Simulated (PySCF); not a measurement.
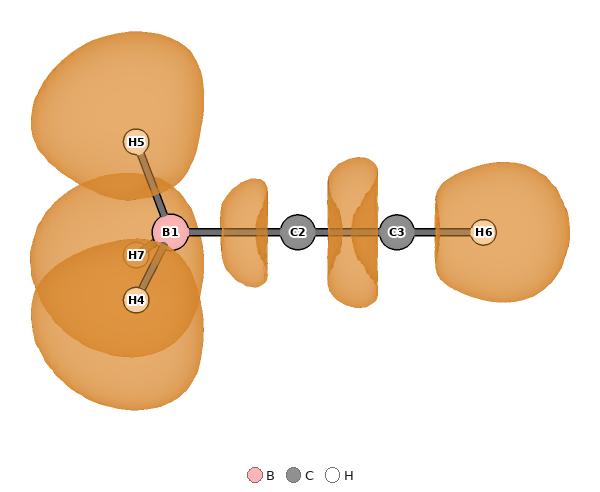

*C2H4B (charge −1). Isosurface of the ELF at 0.8 (orange), seen from one side. Only the valence region is drawn (cores and ρ < 0.01 e/Å³ removed).*

Geometry: PBE0-D3(BJ)/ma-def2-SVP.

Level of theory: PySCF, DFT single point, gas phase, functional wB97X.

The calculation's input:

```
{"job": {"kind": "sp", "xc": "wB97X", "basis": "ma-def2-TZVP", "d3": "d3bj", "grid": 2}, "charge": -1, "multiplicity": 1}
B     -1.128010    -0.165068    -0.172545
C      0.430440    -0.094718     0.083095
C      1.642778    -0.040143     0.281980
H     -1.721796    -0.425074     0.889385
H     -1.537415     0.926299    -0.607436
H      2.701441     0.007329     0.455992
H     -1.382769    -1.053180    -1.005719
```

Command:

```sh
OMP_NUM_THREADS=1 python redox_run.py task.json out
```

Q: Describe the localisation domains.

A: The surface consists of one region between bonded B–C atoms (shared pairs), one region between bonded C–C atoms (shared pairs) and four regions around hydrogen nuclei.

Values along some short contacts:
C–C (1.23 Å): the ELF peaks at about 0.90 between the atoms: a multiple bond. C–B (1.58 Å): the ELF peaks at about 1 between the atoms, as expected for a covalent bond.

Cost: the PySCF run behind this (7 atoms in its input) took 3.7 s on one thread of Arm Neoverse V1, with a peak memory of 0.49 GiB. The host was shared with other jobs.
